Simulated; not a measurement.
# Run report: Si₂NH₅OF₂, molecular dynamics (part 5 of 5)

Continued. System: Si₂NH₅OF₂. Method: RKS B3LYP/6-31G. It belongs to a series of runs on one base structure; here: dynamics from the start.

Geometry of the input (Å):
```
Si -0.2089  -0.2137  -0.0971
O  -0.9109  -0.4604  1.3703
Si -1.4393  -0.3292  2.9863
H  -2.6641  -1.1794  3.1377
H  -0.3542  -0.8238  3.8946
H  -1.7611  1.1013  3.2993
F  1.4533  -0.0428  0.0624
F  -0.6431  1.2823  -0.7220
N  -0.6364  -1.5049  -1.1449
H  -1.2257  -2.2560  -0.8209
H  -0.3333  -1.5776  -2.1030
```

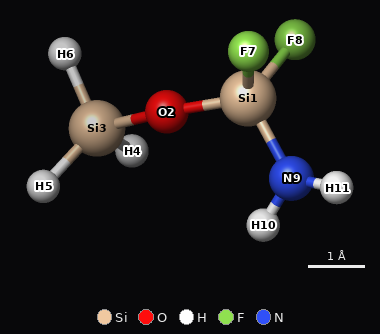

Figure 1. The geometry at step 300 of the log (ball-and-stick view, seen at a tilt; atoms are numbered from 1 in the order of the input).

### Key numbers

- outcome: finished
- mean temperature over the second half: 181 K
- trajectory: 300 steps, 150 fs
- ensemble: nvt_nose_hoover
- temperature in the input: 300.0 K
- time step: 0.5 fs
- potential energy (last step): −24808.5729 eV
- mean-field energy (last step): −24808.5729 eV
- largest force (length of the vector) (last step): 2.747 eV/Å
- hardware: 1 thread of Arm Neoverse V1, 24 GiB of memory available, shared host
- wall time: 24 min
- peak memory: 0.16 GiB

So short a trajectory is not equilibrated. The mean temperature stays far from the 300 K of the thermostat over the second half: the run isn't equilibrated.
